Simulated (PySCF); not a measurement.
NMR shielding calculation of C4H9FSi

- system: C4H9FSi
- method: common gauge origin BLYP/6-311G** NMR shielding, non-relativistic, gas phase (PySCF 2.14.0)

Some settings of this run were made unusual or wrong on purpose. The geometry comes from this level: GFN2-xTB. Figures and captions count atoms from 1; the log counts them from 0 in places.

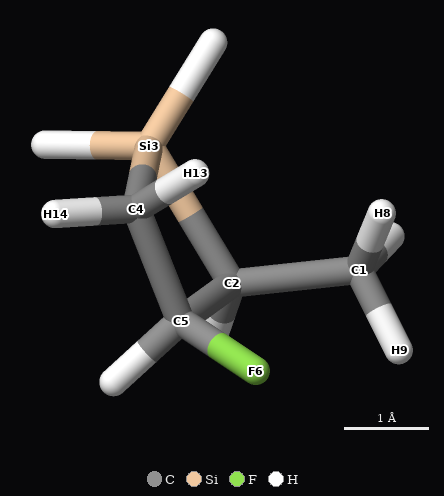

Figure 1. The structure (stick view, seen at a tilt; atoms are numbered from 1 in the order of the input).

What the run reported:

| quantity | value |
| --- | --- |
| outcome | converged |
| total energy | −547.116465 hartree |
| HOMO | −6.42 eV |
| LUMO | −0.45 eV |
| dipole moment | 1.34 D |
| isotropic shielding, C | 142.4 to 218.7 ppm |
| isotropic shielding, Si | 412.5 ppm |
| isotropic shielding, F | 326.5 ppm |
| isotropic shielding, H | 3.3 to 65.3 ppm |
| hardware | 1 CPU thread, shared host |
| wall time | 19 s |
| peak memory | 0.56 GiB |

Some settings of this run were drawn to be unusual or wrong; see gauge = [2, 0, 0]. It converged; results that depend on the unusual settings are not reference values.

Input:
```
{"job": {"kind": "nmr", "xc": "BLYP", "basis": "6-311G**", "pop": false, "gauge": [2, 0, 0], "scf": {"max_cycle": 80}}, "charge": 0, "multiplicity": 1}
C     -1.698202     0.200397    -0.499374
C     -0.597904     0.194769     0.554218
Si     0.925573     1.286617     0.128542
C      1.509145    -0.488865    -0.271348
C      0.296858    -1.060019     0.472615
F     -0.287627    -2.123966    -0.180430
H     -2.246086     1.139743    -0.467008
H     -1.279151     0.077777    -1.495662
H     -2.397434    -0.616744    -0.328008
H     -1.053830     0.306169     1.539249
H      1.576937     1.898272     1.285844
H      0.775877     2.213446    -0.988864
H      1.441537    -0.734708    -1.329521
H      2.467379    -0.850945     0.091060
H      0.562515    -1.433953     1.466776
```

The first line tells a small driver script what to run in PySCF; the rest is the geometry in Å.

Launch command:
```bash
OMP_NUM_THREADS=1 python <driver script> task.json out
```

Output:
```
final grid: 116712 points
cycle   1  E = -546.9789860871  dE =  4.436e-01  |g| = 7.921e-01  |ddm| = 2.973e+00
cycle   2  E = -546.6596062736  dE =  3.194e-01  |g| = 1.409e+00  |ddm| = 2.048e+00
cycle   3  E = -547.1127239535  dE = -4.531e-01  |g| = 1.167e-01  |ddm| = 1.531e+00
cycle   4  E = -547.1157535787  dE = -3.030e-03  |g| = 5.541e-02  |ddm| = 1.913e-01
cycle   5  E = -547.1164013978  dE = -6.478e-04  |g| = 1.579e-02  |ddm| = 5.377e-02
cycle   6  E = -547.1164617634  dE = -6.037e-05  |g| = 3.562e-03  |ddm| = 1.817e-02
cycle   7  E = -547.1164646409  dE = -2.877e-06  |g| = 1.066e-03  |ddm| = 3.934e-03
cycle   8  E = -547.1164648704  dE = -2.295e-07  |g| = 3.923e-04  |ddm| = 1.125e-03
cycle   9  E = -547.1164649046  dE = -3.417e-08  |g| = 1.172e-04  |ddm| = 4.733e-04
cycle  10  E = -547.1164649075  dE = -2.989e-09  |g| = 3.407e-05  |ddm| = 1.219e-04
cycle  11  E = -547.1164649078  dE = -2.615e-10  |g| = 1.122e-05  |ddm| = 4.228e-05
converged SCF energy = -547.1164649078

GIAO shielding tensors (ppm)
atom      isotropic    diamagn.    paramagn.     s11        s22        s33       span
  0 C      158.845     272.635    -113.791    133.511    145.390    197.634     64.123
  1 C      161.436     397.975    -236.539    136.116    144.603    203.589     67.473
  2 Si     412.524    1002.891    -590.366    352.872    426.213    458.488    105.616
  3 C      218.680     494.826    -276.146    183.961    223.289    248.789     64.827
  4 C      142.368     491.750    -349.381    113.982    142.996    170.127     56.145
  5 F      326.535     474.690    -148.155    254.786    326.056    398.762    143.976
  6 H        4.516    -106.692     111.208    -29.438    -13.513     56.500     85.938
  7 H       40.027      85.934     -45.907     16.012     24.047     80.022     64.010
  8 H        3.289    -123.492     126.780    -31.099    -15.517     56.482     87.581
  9 H       19.612     -26.320      45.932     -8.859      0.352     67.342     76.201
 10 H       31.635      69.022     -37.387     -7.128     24.993     77.041     84.169
 11 H       10.320      25.027     -14.708    -23.708    -10.191     64.858     88.566
 12 H       59.937     131.162     -71.225     45.319     49.079     85.413     40.093
 13 H       65.308     161.354     -96.046     53.935     63.358     78.631     24.696
 14 H       48.815      97.343     -48.528     24.835     40.792     80.819     55.984
```

Hardware used: one thread of Arm Neoverse V1. The machine was shared with other jobs.
